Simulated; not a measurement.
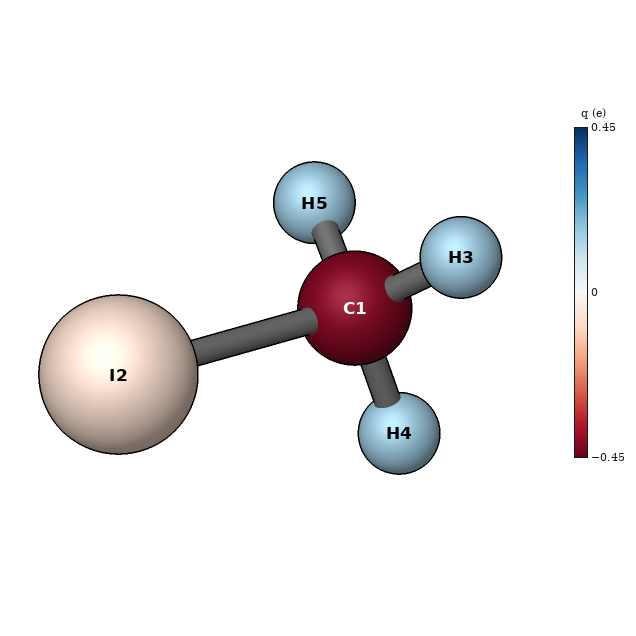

Atoms are coloured by their Mulliken charges. The geometry was computed by an optimisation with PBE0-D4/def2-TZVP. No frequency run is at hand to confirm it as a minimum. Method: RKS PBE0-D4/def2-TZVP, core potentials on I.

Give the Mulliken charges atom by atom.

```tsv
atom	value (e)
C1	−0.41
I2	−0.07
H3	0.16
H4	0.16
H5	0.16
```

Mulliken values depend strongly on the basis set and can even reverse the polarity of a bond.

Run time: the PBE0-D4/def2-TZVP relaxation behind this needed 3.7 s (wall time) on one NVIDIA H100 GPU, with 3 threads (processor not recorded). Shared GPU; development build.
